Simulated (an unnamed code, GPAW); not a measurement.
# A 5-layer slab of Na(110): converging a work function

How do cutoff, mesh, smearing and the dipole layer change the work function of a 5-layer slab of Na(110)?

Main program and level: GPAW 26.7.0 and the unnamed code; unnamed-code plane waves; slab in vacuum with a dipole correction, relaxation, in the first sound run; inputs show where later runs differ.

### 1. The structure

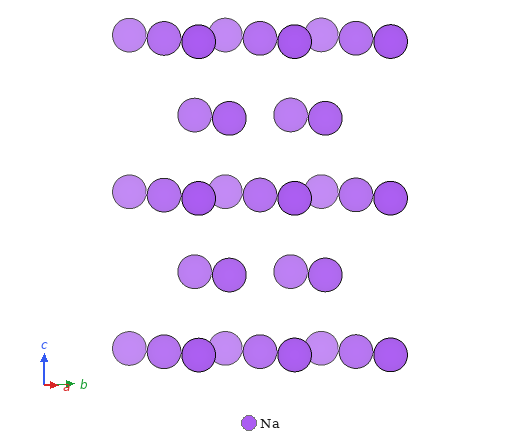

The cell as given, from the side, with the c axis up (sodium purple). 2×2×1 cells are drawn. Some periodic images of atoms are drawn too.

The cell holds 5 atoms: 5 Na. Its edges and angles: a = 3.663 Å, b = 3.663 Å, c = 27.964 Å, α = 90.0°, β = 90.0°, γ = 70.5°. Vacuum lies along c.

### 2. Relaxing the atoms

The atoms are relaxed first, since the surface dipole, and with it the work function, follows the positions of the outer layers. The lowest 2 atoms are held at bulk positions and keep their forces.

File input.yaml:

```yaml
crystal:
  lattice:
    - [2.9910616844, -2.115, 0.0]
    - [2.9910616844, 2.115, 0.0]
    - [0.0, 0.0, 27.9642467377]
  atoms:
    - { symbol: Na, position: [0.0, 0.0, 0.2860795814] }
    - { symbol: Na, position: [0.5, 0.5, 0.3930397907] }
    - { symbol: Na, position: [0.0, 0.0, 0.5] }
    - { symbol: Na, position: [0.5, 0.5, 0.6069602093] }
    - { symbol: Na, position: [0.0, 0.0, 0.7139204186] }
kpoints:
  mp_grid: { grid: [9, 9, 1] }
hamiltonian:
  xc: pbe
scf:
  occupations: { method: fermi_dirac, width: 0.1 }
efield:
  axis: 3
  dipole_correction: true
  ramp_width: 0.05
relax:
  f_tol: 0.02
  max_steps: 60
  constraints: [{ sites: [0, 1] }]
output:
  write_potential: true
  write_density: true
  volumetric_format: npy
```

The run is started by

```bash
dft run input.yaml --threads 4 --pin off --max-ram 8192MiB --backend cpu --events-out ev --progress --plain --runs-dir out
```

Numbers of over 12 decimals in the logs are rounded to 6 here.

What it wrote:

```text
Engine: dft, x86_64-unknown-linux-gnu
Pseudopotentials: kind: paw
Pseudopotential: Na, paw, valence charge 9, recommended cutoff 420 eV (normal), Na.paw
Functional definition: PBE
  parameter kappa = 0.804
  parameter beta = 0.066725
  exchange = pbe_x(kappa = kappa, mu = beta*pi^2/3)
  correlation = pbe_c(beta = beta)
Crystal: 5 atoms, lattice volume = 353.809 Å³
Basis set: ecut = 420 eV, 6855 PW (Γ), exchange–correlation on 50×50×384 points (8 copies of the dense FFT grid, shifted against one another)
Bands: 28, of which v1, the nominal top of the filled ones, is band 23 counted from 1 (22 counted from 0)
Symmetry: 4 space group operations
k-points: 25 of 81
Non-local potential: Na, projectors of the file, l = 0: 3, l = 1: 2, l = 2: 1
PAW form: soft (Blöchl's): semilocal exchange-correlation on the pseudo side does not see the compensation charge
PAW one-centre angular grid: Na, 110 points (default); XC on 64 Gauss nodes
Initial density: superposition of atomic densities (neutral atoms: chi_scale 0, normalization atom), corrected by the library's trained network
Initial wavefunctions: pseudopotential atomic-orbital guess
Functional: x = pbe(κ = 0.804, μ = 0.219515), c = pbe(β = 0.066725)
SCF iter   1: F=—  HF=-7431.839947 eV  |F-HF|=—  |Δ(HF+E_count)|=         —  Δρ=1.86e-3  dr2=6.70e-1  ethr=1.77e-3  p=0.000 e·Å  D=4.87e-14 V/Å  ΔV_dip=-0.00 eV  dr2_dipole=2.08e-10  V_vac-E_F(+/−)=3.01/3.01 eV  ⟨swp⟩=7.9  Hψ=3332  notcnv=0
efield: sawtooth ramp at fractional position 0.9750 (placed from the atoms, in the widest stretch of the axis that holds none; the zero of the levels goes with the place), width 0.0500; the density the first Hamiltonian is built on has a dipole p = 0.000 e·Å; the dipole correction subtracts the counter field D = 4.87e-14 V/Å, which shifts the + side's vacuum level by -0.00 eV against the − side's; the planar-averaged density in the ramp window peaks in size at 2.2e-5 e/Å³
preconditioner: auto → LDOS  [metal: Δε(μ)=0.051 eV  Ē_g=3.042 eV  σ=0.100 eV  W_gap=0.13  n_scr=36 (ndim 8)  ℏωp=4.4 eV  f_vac=0.430  D(μ)=2.56/eV (n_scr^D=10)  β→1.0]
SCF iter   2: F=—  HF=-7431.795733 eV  |F-HF|=—  |Δ(HF+E_count)|=   4.42e-2  Δρ=4.62e-4  dr2=2.09e-3  ethr=1.49e-3  p=0.000 e·Å  D=1.33e-6 V/Å  ΔV_dip=-0.00 eV  dr2_dipole=2.08e-10  V_vac-E_F(+/−)=2.87/2.87 eV  ⟨swp⟩=1.5  Hψ=921  notcnv=0
SCF iter   3: F=—  HF=-7431.795955 eV  |F-HF|=—  |Δ(HF+E_count)|=   2.23e-4  Δρ=2.86e-4  dr2=3.90e-4  ethr=4.65e-6  p=0.000 e·Å  D=2.80e-7 V/Å  ΔV_dip=-0.00 eV  dr2_dipole=2.57e-9  V_vac-E_F(+/−)=2.86/2.86 eV  ⟨swp⟩=2.0  Hψ=1185  notcnv=0
SCF iter   4: F=—  HF=-7431.795864 eV  |F-HF|=—  |Δ(HF+E_count)|=   9.09e-5  Δρ=8.94e-5  dr2=2.71e-5  ethr=8.66e-7  p=0.000 e·Å  D=2.23e-7 V/Å  ΔV_dip=-0.00 eV  dr2_dipole=2.39e-11  V_vac-E_F(+/−)=2.85/2.85 eV  ⟨swp⟩=2.0  Hψ=1176  notcnv=0
iter 5 did not close the SCF: its close was put off for the readings that it lacked (scf_convergence_deferred on its scf_iter line)
SCF iter   5: F=-7431.795858 eV  HF=-7431.795858 eV  |F-HF|=2.63e-7  |Δ(HF+E_count)|=   6.13e-6  Δρ=1.58e-5  dr2=2.93e-6  ethr=6.02e-8  p=0.000 e·Å  D=4.09e-8 V/Å  ΔV_dip=-0.00 eV  dr2_dipole=1.60e-11  V_vac-E_F(+/−)=2.85/2.85 eV  ⟨swp⟩=2.0  Hψ=1253  notcnv=0
SCF iter   6: F=-7431.795859 eV  HF=-7431.795859 eV  |F-HF|=2.85e-9  |Δ(HF+E_count)|=   5.77e-7  Δρ=2.62e-6  dr2=1.16e-7  ethr=6.51e-9  p=-0.000 e·Å  D=-1.61e-8 V/Å  ΔV_dip=0.00 eV  dr2_dipole=8.69e-13  V_vac-E_F(+/−)=2.85/2.85 eV  ⟨swp⟩=7.4  Hψ=4634  notcnv=0
SCF 1 converged in 6 iterations: F = -7431.795859 eV  dr2 = 1.16e-7
  greatest PAW one-centre occupation: 0.999 electrons in one spin orbital (limit 2), on the Na atom at site 0 (counted from 0), in its partial waves of l = 0
relax step   1: F+E_penalty+E_count = -7431.79585866 eV  Δ(F+E_penalty+E_count) = +0.000e0 eV  max|allowed force component| = 3.880e-2 eV/Å  Δτ_max = 0.0000 Å  (6 SCF iters, dr2 threshold 1.00e-5 eV, accepted)
Initial density: handed on by an earlier stage of this run
Initial wavefunctions: those handed on with the density
iter 1 solved again at ethr=2.65e-6 eV; its pass at ethr=3.10e-3 eV (dr2=1.19e-3 eV) is discarded
SCF iter   1: F=—  HF=-7431.796790 eV  |F-HF|=—  |Δ(HF+E_count)|=         —  Δρ=9.51e-5  dr2=6.63e-4  ethr=2.65e-6  p=-0.000 e·Å  D=-1.48e-6 V/Å  ΔV_dip=0.00 eV  dr2_dipole=1.85e-4  V_vac-E_F(+/−)=2.85/2.85 eV  ⟨swp⟩=2.0  Hψ=2270  notcnv=0
efield: sawtooth ramp at fractional position 0.9750 (handed on by an earlier solve), width 0.0500; the density the first Hamiltonian is built on has a dipole p = -0.000 e·Å; the dipole correction subtracts the counter field D = -1.48e-6 V/Å, which shifts the + side's vacuum level by +0.00 eV against the − side's; the planar-averaged density in the ramp window peaks in size at 1.6e-5 e/Å³
preconditioner: auto → LDOS  [metal: Δε(μ)=0.012 eV  Ē_g=2.996 eV  σ=0.100 eV  W_gap=0.03  n_scr=36 (ndim 8)  ℏωp=4.4 eV  f_vac=0.432  D(μ)=2.50/eV (n_scr^D=10)  β→1.0]
SCF iter   2: F=—  HF=-7431.796742 eV  |F-HF|=—  |Δ(HF+E_count)|=   4.80e-5  Δρ=2.38e-5  dr2=1.04e-5  ethr=1.47e-6  p=0.000 e·Å  D=2.24e-4 V/Å  ΔV_dip=-0.01 eV  dr2_dipole=1.45e-6  V_vac-E_F(+/−)=2.84/2.84 eV  ⟨swp⟩=1.1  Hψ=703  notcnv=0
SCF iter   3: F=—  HF=-7431.796785 eV  |F-HF|=—  |Δ(HF+E_count)|=   4.27e-5  Δρ=8.12e-6  dr2=6.64e-7  ethr=2.30e-8  p=0.000 e·Å  D=1.60e-4 V/Å  ΔV_dip=-0.00 eV  dr2_dipole=9.64e-9  V_vac-E_F(+/−)=2.84/2.84 eV  ⟨swp⟩=1.8  Hψ=766  notcnv=0
SCF iter   4: F=-7431.796785 eV  HF=-7431.796785 eV  |F-HF|=4.43e-8  |Δ(HF+E_count)|=   4.83e-8  Δρ=4.98e-6  dr2=7.82e-8  ethr=2.22e-10  p=0.000 e·Å  D=1.34e-4 V/Å  ΔV_dip=-0.00 eV  dr2_dipole=3.03e-12  V_vac-E_F(+/−)=2.84/2.84 eV  ⟨swp⟩=8.3  Hψ=4549  notcnv=0
SCF 2 converged in 4 iterations: F = -7431.796785 eV  dr2 = 7.82e-8
  greatest PAW one-centre occupation: 0.999 electrons in one spin orbital (limit 2), on the Na atom at site 4 (counted from 0), in its partial waves of l = 0
relax step   2: F+E_penalty+E_count = -7431.79678489 eV  Δ(F+E_penalty+E_count) = -9.262e-4 eV  max|allowed force component| = 3.227e-2 eV/Å  Δτ_max = 0.0355 Å  (4 SCF iters, accepted)
SCF iter   1: F=—  HF=-7431.799262 eV  |F-HF|=—  |Δ(HF+E_count)|=         —  Δρ=4.53e-4  dr2=1.95e-2  ethr=3.20e-4  p=0.000 e·Å  D=1.34e-4 V/Å  ΔV_dip=-0.00 eV  dr2_dipole=5.30e-3  V_vac-E_F(+/−)=2.84/2.84 eV  ⟨swp⟩=4.8  Hψ=1919  notcnv=0
efield: sawtooth ramp at fractional position 0.9750 (handed on by an earlier solve), width 0.0500; the density the first Hamiltonian is built on has a dipole p = 0.000 e·Å; the dipole correction subtracts the counter field D = 1.34e-4 V/Å, which shifts the + side's vacuum level by -0.00 eV against the − side's; the planar-averaged density in the ramp window peaks in size at 8.5e-6 e/Å³
preconditioner: auto → LDOS  [metal: Δε(μ)=0.023 eV  Ē_g=3.029 eV  σ=0.100 eV  W_gap=0.06  n_scr=36 (ndim 8)  ℏωp=4.4 eV  f_vac=0.439  D(μ)=2.42/eV (n_scr^D=8)  β→1.0]
SCF iter   2: F=—  HF=-7431.798703 eV  |F-HF|=—  |Δ(HF+E_count)|=   5.59e-4  Δρ=1.63e-4  dr2=1.23e-3  ethr=4.33e-5  p=0.002 e·Å  D=8.52e-4 V/Å  ΔV_dip=-0.02 eV  dr2_dipole=9.96e-5  V_vac-E_F(+/−)=2.81/2.84 eV  ⟨swp⟩=1.0  Hψ=900  notcnv=0
SCF iter   3: F=—  HF=-7431.798619 eV  |F-HF|=—  |Δ(HF+E_count)|=   8.48e-5  Δρ=5.12e-5  dr2=2.53e-5  ethr=2.73e-6  p=0.002 e·Å  D=7.80e-4 V/Å  ΔV_dip=-0.02 eV  dr2_dipole=1.25e-6  V_vac-E_F(+/−)=2.82/2.84 eV  ⟨swp⟩=1.6  Hψ=731  notcnv=0
SCF iter   4: F=—  HF=-7431.798673 eV  |F-HF|=—  |Δ(HF+E_count)|=   5.40e-5  Δρ=2.17e-5  dr2=5.33e-6  ethr=5.63e-8  p=0.001 e·Å  D=6.76e-4 V/Å  ΔV_dip=-0.02 eV  dr2_dipole=7.78e-7  V_vac-E_F(+/−)=2.82/2.84 eV  ⟨swp⟩=2.0  Hψ=873  notcnv=0
SCF iter   5: F=—  HF=-7431.798672 eV  |F-HF|=—  |Δ(HF+E_count)|=   2.16e-7  Δρ=8.95e-6  dr2=8.34e-7  ethr=1.18e-8  p=0.001 e·Å  D=6.36e-4 V/Å  ΔV_dip=-0.02 eV  dr2_dipole=1.59e-7  V_vac-E_F(+/−)=2.82/2.84 eV  ⟨swp⟩=2.0  Hψ=1179  notcnv=0
SCF iter   6: F=—  HF=-7431.798672 eV  |F-HF|=—  |Δ(HF+E_count)|=   6.47e-8  Δρ=2.08e-6  dr2=1.25e-7  ethr=1.85e-9  p=0.001 e·Å  D=6.10e-4 V/Å  ΔV_dip=-0.02 eV  dr2_dipole=1.73e-9  V_vac-E_F(+/−)=2.82/2.84 eV  ⟨swp⟩=2.0  Hψ=1139  notcnv=0
SCF iter   7: F=-7431.798672 eV  HF=-7431.798672 eV  |F-HF|=2.00e-8  |Δ(HF+E_count)|=   5.01e-9  Δρ=5.22e-7  dr2=1.56e-8  ethr=2.22e-10  p=0.001 e·Å  D=5.85e-4 V/Å  ΔV_dip=-0.02 eV  dr2_dipole=9.49e-9  V_vac-E_F(+/−)=2.82/2.84 eV  ⟨swp⟩=7.4  Hψ=3683  notcnv=0
SCF 3 converged in 7 iterations: F = -7431.798672 eV  dr2 = 1.56e-8
relax step   3: F+E_penalty+E_count = -7431.79867225 eV  Δ(F+E_penalty+E_count) = -1.887e-3 eV  max|allowed force component| = 4.454e-3 eV/Å  Δτ_max = 0.1661 Å  (7 SCF iters, accepted)
NSCF: frozen V_eff on 25 k-points
the band table was solved once a step of the walk had ended and its energy, with any forces and stress, was formed, with the checks that follow a solve (3763 applications of the Hamiltonian). They found nothing against the state; the energy, forces and stress were not computed again (output.eigenvalues in the input reference)
WARN: The output density's exchange-correlation potential varies sharply where the density is thin. Do not read a vacuum level from v_tot or v_xc, or from such a field of the output density. On a cell that repeats whose density bears no net charge and no dipole along the vacuum's axis use v_es (v_loc + v_h of the components); under efield.dipole_correction with no amplitude use v_es + v_field, which holds any externa [...]
SCF converged after 7 iterations
Free energy (F): -7431.798672 eV
Harris-Foulkes:  -7431.798672 eV  (|F-HF|=2.00e-8)
Internal energy: -7431.718001 eV  (E = F + TS)
E sigma→0 (E₀):  -7431.758336 eV
Entropy (-TS):   -0.080672 eV (-16.134 meV/atom)
Fermi energy:    -0.361210 eV
Dipole field:    D = 0.000487 V/Å  (p = 0.000951 e·Å, saw-weighted, corrected)
Work function:   Φ+ = 2.8212 eV   Φ− = 2.8348 eV
Levels:          The Fermi level and band energies are counted from a zero that moves with the ramp; work functions are not
--- Per-component energies (eV) ---
  E_band       = -1304.291084
  E_kinetic    = 600.399562
  E_local      = -22963.886325  (includes V_loc(G=0)·N_el)
  E_nonlocal   = 575.441071
  E_hartree    = 10464.559702
  E_xc         = -191.227235
  E_vxc        = -245.677314  (∫ρ·V_xc dr)
  E_paw        = -1315.846249  (= ΣΔE_a)
  E_vpaw       = -199.697506  (= ΣTr[D̂ρ^β])
  E_aug_tail   = -0.000159  (compensation charges beyond the density's cutoff)
  E_efield     = 0.000000  (sawtooth field / dipole correction)
  E_vefield    = 0.001470  (∫n·V_field dr)
  E_ewald      = 5398.841632
  E_smearing   = -0.080672  (= −TS)
  E_closure    = -0.000000  (closes the sum)
  Σ components = -7431.798672   (vs F -7431.798672, Δ=0.00e0)
--- Forces (eV/Å), atoms counted from 1 ---
  atom   1  Na     0.00000000     0.00000000     0.03930782
  atom   2  Na     0.00000000     0.00000000    -0.04052318
  atom   3  Na     0.00000000     0.00000000     0.00209179
  atom   4  Na     0.00000000     0.00000000    -0.00445358
  atom   5  Na     0.00000000     0.00000000     0.00358666
  max |Σ_I F_I| component: 9.51e-6 eV/Å
--- Band table (eV; the first three rows and the last of 25) ---
  k-point 0: bands = [... 19 lower, -25.2765, -3.5188, -3.1260, -2.4830, -1.5918, -0.5381, 0.3828, 1.5856, ... 1 higher]
  k-point 1: bands = [... 19 lower, -25.2779, -3.3585, -2.9666, -2.3251, -1.4357, -0.3843, 0.5294, 1.7379, ... 1 higher]
  k-point 2: bands = [... 19 lower, -25.2795, -2.8807, -2.4915, -1.8541, -0.9703, 0.0735, 0.9696, 2.1767, ... 1 higher]
  k-point 24: bands = [... 19 lower, -25.2875, 0.5407, 0.8913, 1.0155, 1.4061, 1.4799, 2.0125, 2.3249, ... 1 higher]
--- Relaxed structure (3 steps of the walk, 3 accepted, 0 SCFs on fresh bases) ---
  F+E_penalty+E_count = -7431.79867225 eV   max|allowed force component| = 4.454e-3 eV/Å
  atoms:
    - { symbol: Na, position: [0.0, 0.0, 0.286080] }
    - { symbol: Na, position: [0.5, 0.5, 0.393040] }
    - { symbol: Na, position: [0.0, 0.0, 0.498264] }
    - { symbol: Na, position: [0.5, 0.5, 0.603907] }
    - { symbol: Na, position: [0.0, 0.0, 0.706711] }
```

Elapsed: 11 s, on 4 threads of Intel Xeon Platinum 8488C (Sapphire Rapids), shared host; peak memory 0.7 GiB; 36 s of CPU time.

The steps of the relaxation:

```csv
step,energy less that of the first step (eV),largest force component (eV/Å)
1,0.0000,0.0388
2,-0.0009,0.0323
3,-0.0028,0.0045
```

Forces are held to the 4 operations that the run works with; a distortion that breaks them can't arise in this run.

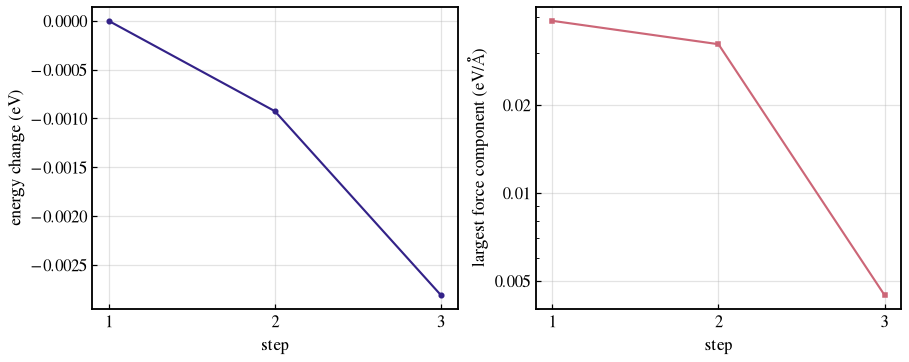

Energy and largest force along the relaxation.

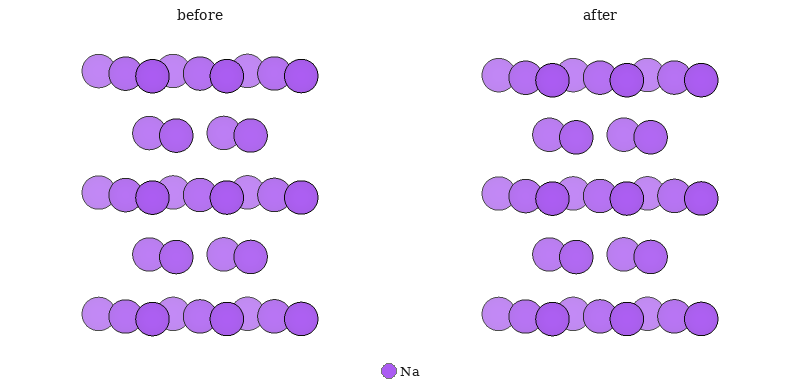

Before and after, at one scale.

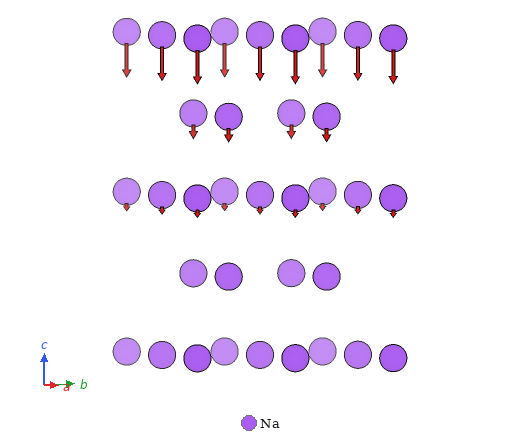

Displacements in the relaxation, exaggerated; the longest in the cell stands for 0.20 Å. 2×2×1 cells are drawn. Some periodic images of atoms are drawn too.

The atoms that moved most (Å):

```csv
atom,dx,dy,dz,length
Na5,0.000,0.000,-0.202,0.202
Na4,0.000,0.000,-0.085,0.085
Na3,0.000,0.000,-0.049,0.049
```

The relaxed structure:

```
Na
1.0
     2.99106   -2.11500    0.00000
     2.99106    2.11500    0.00000
     0.00000    0.00000   27.96425
Na
5
Direct
  0.00000 0.00000 0.28608
  0.50000 0.50000 0.39304
  0.00000 0.00000 0.49826
  0.50000 0.50000 0.60391
  0.00000 0.00000 0.70671
```

This step gave:

| Property | Result |
| --- | --- |
| free energy | -7431.7987 eV |
| smearing term TS | 0.08067 eV |
| symmetry operations | 4 |
| upper work function | 2.821 eV |
| lower work function | 2.835 eV |
| dipole along the normal | 9.51e-4 e·Å |
| dipole field | 4.87e-4 V/Å |
| vacuum level above | 2.460 eV |
| vacuum level below | 2.474 eV |

The electrostatic potential energy of an electron (with the applied field's), less the Fermi level, planar mean oscillates, so the rows of the table below give means over windows of 2.91 Å about each position, cut where the curve ends. Its maxima inside the range that stand out by 2 % of the span (Å: eV): 9.5: 1.87, 12.5: 1.76, 15.4: 1.78, 18.4: 1.71. Its minima: 8.0: -6.06, 10.9: -5.84, 14.0: -5.93, 16.9: -5.94, 19.8: -6.02.

The electrostatic potential energy of an electron (with the applied field's), less the Fermi level, planar mean by z; means over each step:

```csv
z (Å),"electrostatic potential energy of an electron (with the applied field's), less the Fermi level, planar mean (eV)"
1.46,2.83
4.37,2.78
7.28,-0.826
10.19,-0.877
13.10,-0.952
16.01,-0.920
18.91,-1.05
21.83,2.02
24.73,2.81
27.65,2.82
```

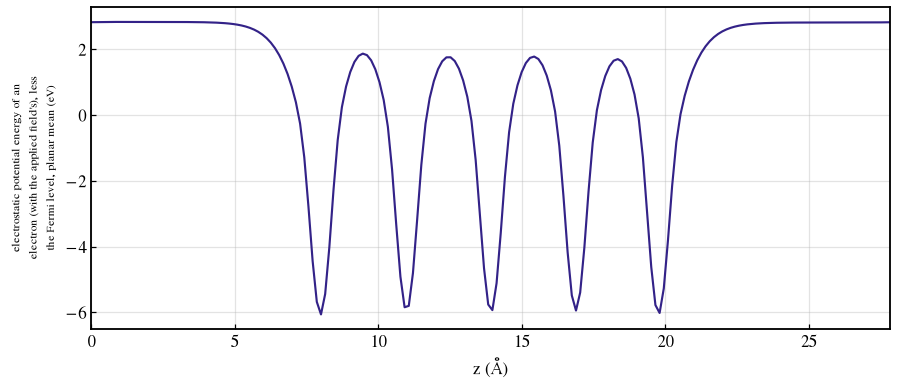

Electrostatic potential energy of an electron (with the applied field's), less the Fermi level, planar mean, plotted against z.

The valence density, planar mean oscillates, so the rows of the table below give means over windows of 2.91 Å about each position, cut where the curve ends. Its maxima inside the range that stand out by 2 % of the span (Å: e/Å³): 8.0: 0.913, 10.9: 0.889, 14.0: 0.900, 16.9: 0.912, 19.8: 0.903. Its minima: 9.6: 0.0294, 12.5: 0.0304, 15.3: 0.0301, 18.2: 0.0314.

The valence density, planar mean by z; means over each step:

```csv
z (Å),"valence density, planar mean (e/Å³)"
1.46,5.2e-6
4.37,9.8e-4
7.28,0.234
10.19,0.242
13.10,0.243
16.01,0.243
18.91,0.246
21.83,0.0126
24.73,9.5e-5
27.65,0
```

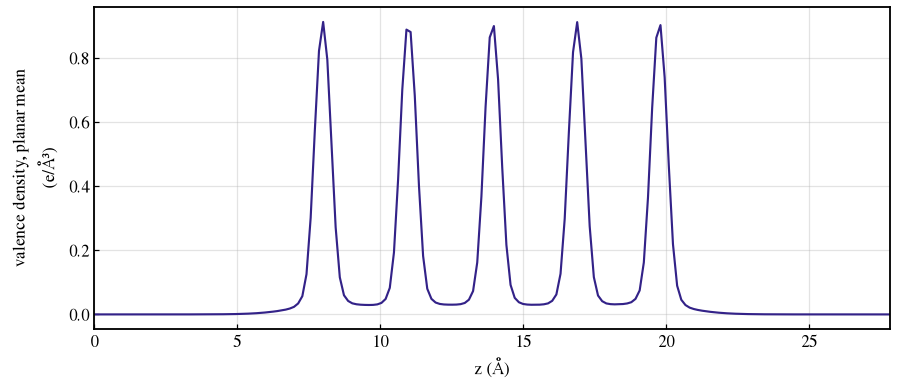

Valence density, planar mean, plotted against z.

The relaxation lowered the energy of the cell by 0.00281 eV.

[end of part 1 of 3]

[Logs are printed without paths, hosts, clocks, repeated set-up lines and the standing remarks that a program may print on its own settings, such as how far it seeks lower states.]

[Hosts, paths, dates, database ids (printed as entryN), source tags and the programs' standing remarks are cut or masked in the printed files.]
